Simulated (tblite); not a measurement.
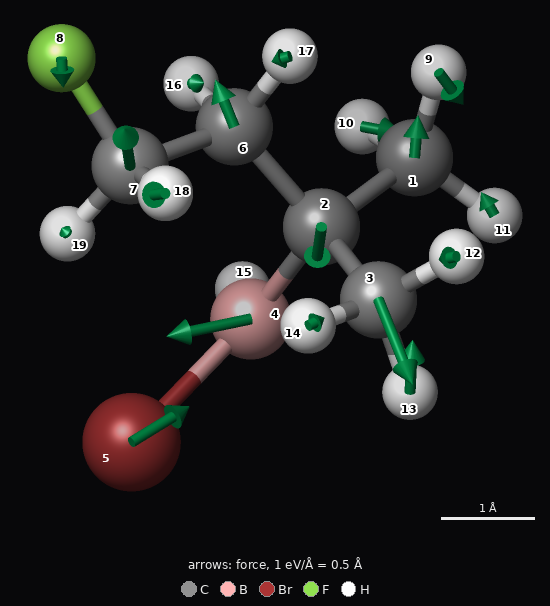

Starting geometry of C$_{5}$H$_{11}$BBrF with the computed forces as green arrows. The picture is a ball-and-stick view, seen at a tilt.

These are results of tblite, GFN2-xTB geometry optimisation, gas phase, not measurements. 

Q: What follows when this structure is relaxed?

A: It isn't relaxed: the largest force vector, on C3, is 2.25 eV/Å. The final displacements have little in common with the starting forces (cosine between the two patterns 0.28). The energy falls by 18.2 kcal/mol in 102 geometry steps. Br5 moves most after the best rigid fit: 1.21 Å. Largest moves by element: Br 1.21 Å, H 0.90 Å, B 0.26 Å, C 0.19 Å, F 0.10 Å. Near-neighbour distances that change, for instance: B4–Br5 1.987 → 1.856 Å, C3–H13 1.138 → 1.088 Å, C2–C3 1.491 → 1.536 Å, C2–C6 1.502 → 1.544 Å. Bond angles that change, for instance: C1–C2–C3 114.3° → 107.7°, C2–C3–H12 116.8° → 110.5°, H9–C1–H11 114.0° → 108.2°. Among other motions, groups turn about C2–C3 by about 25°. Cost: 0.8 s on 1 thread of Arm Neoverse V1, with other jobs on the host.
